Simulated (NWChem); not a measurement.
## C$_{2}$H$_{9}$NSi (charge +1): single-point calculation

System: C$_{2}$H$_{9}$NSi, charge +1, multiplicity 2.
Method: HF/STO-3G, UHF (NWChem 7.3.0).

The geometry is that of the parent species in another charge or spin state. The geometry comes from this level: PBE0-D4/def2-TZVP.

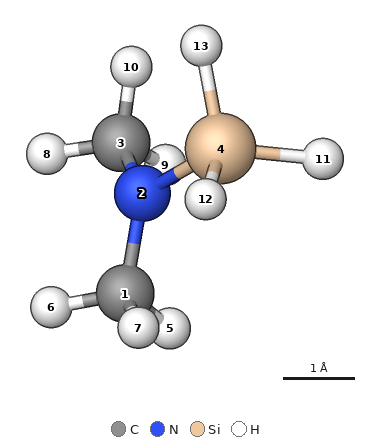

*The structure (ball-and-stick view, seen at a tilt; atoms are numbered from 1 in the order of the input).*

Bond lengths as drawn: C–H 1.09 to 1.10 Å, C–N 1.44 Å, H–Si 1.49 to 1.50 Å and N–Si 1.72 Å.

Input file
```python
from ase.io import read
from ase.calculators.nwchem import NWChem

atoms = read('c2h9nsi.xyz')

calc = NWChem(
    label='c2h9nsi',
    theory='scf',
    memory='2200 mb',
    basis='STO-3G',
    basispar='spherical bse',
    charge=1,
    scf={'nopen': '1', 'uhf': None, 'thresh': '1e-08', 'maxiter': '80'},
    task='energy',
)
atoms.calc = calc

e = atoms.get_potential_energy()
print(f"E = {e:.6f} eV")
```

File c2h9nsi.xyz
```
13
C2H9NSi energy
C     -0.853400     1.051500    -0.567400
N     -0.064300     0.101400     0.176900
C      1.257300     0.576800     0.503700
Si    -0.404400    -1.580400     0.101900
H     -0.416100     1.292500    -1.548500
H     -0.947500     1.991500    -0.009400
H     -1.860700     0.663700    -0.735400
H      1.197400     1.509100     1.079000
H      1.870100     0.778300    -0.388400
H      1.787100    -0.156700     1.115700
H      0.068700    -2.275300    -1.137100
H     -1.879700    -1.752300     0.167000
H      0.265600    -2.234700     1.256700
```

File c2h9nsi.nwi
```
title "c2h9nsi"

permanent_dir c2h9nsi

scratch_dir c2h9nsi

start c2h9nsi

geometry units angstrom nocenter noautosym noautoz
  C  -8.5340000000000005e-01 1.0515000000000001e+00 -5.6740000000000002e-01
  N  -6.4299999999999996e-02 1.0140000000000000e-01 1.7690000000000000e-01
  C  1.2573000000000001e+00 5.7679999999999998e-01 5.0370000000000004e-01
  Si -4.0439999999999998e-01 -1.5804000000000000e+00 1.0190000000000000e-01
  H  -4.1610000000000003e-01 1.2925000000000000e+00 -1.5485000000000000e+00
  H  -9.4750000000000001e-01 1.9915000000000000e+00 -9.4000000000000004e-03
  H  -1.8607000000000000e+00 6.6369999999999996e-01 -7.3540000000000005e-01
  H  1.1974000000000000e+00 1.5091000000000001e+00 1.0790000000000000e+00
  H  1.8701000000000001e+00 7.7829999999999999e-01 -3.8840000000000002e-01
  H  1.7870999999999999e+00 -1.5670000000000001e-01 1.1156999999999999e+00
  H  6.8699999999999997e-02 -2.2753000000000001e+00 -1.1371000000000000e+00
  H  -1.8796999999999999e+00 -1.7523000000000000e+00 1.6700000000000001e-01
  H  2.6560000000000000e-01 -2.2347000000000001e+00 1.2566999999999999e+00
end

charge 1

memory 2200 mb

basis spherical bse noprint
   * library STO-3G
end

scf
  nopen 1
  uhf
  thresh 1e-08
  maxiter 80
end

task scf energy
```

Hardware: 1 thread of AMD EPYC (Zen 3), 32 GiB of memory available, shared host.

Launched with:
```bash
export ASE_NWCHEM_COMMAND="nwchem PREFIX.nwi > PREFIX.nwo"
python run.py
```

The program's output
```
E = -11407.634379 eV
```

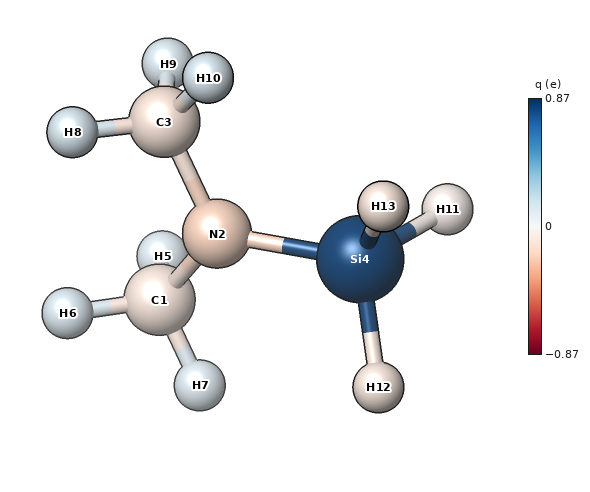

*Mulliken charges, as the colour of each atom (ball-and-stick view, seen at a tilt; atoms are numbered from 1 in the order of the input; Mulliken charges depend strongly on the basis).*

By element: C −0.11, N −0.20, Si +0.83 and H −0.09 to +0.14 e.

Results in brief

```json
{"quantity": "outcome", "value": "converged"}
{"quantity": "total energy", "value": "−419.222834 hartree"}
{"quantity": "basis functions", "value": "33"}
{"quantity": "⟨S²⟩", "value": "0.764"}
{"quantity": "wall time", "value": "6.6 s"}
{"quantity": "peak memory", "value": "0.094 GiB"}
```
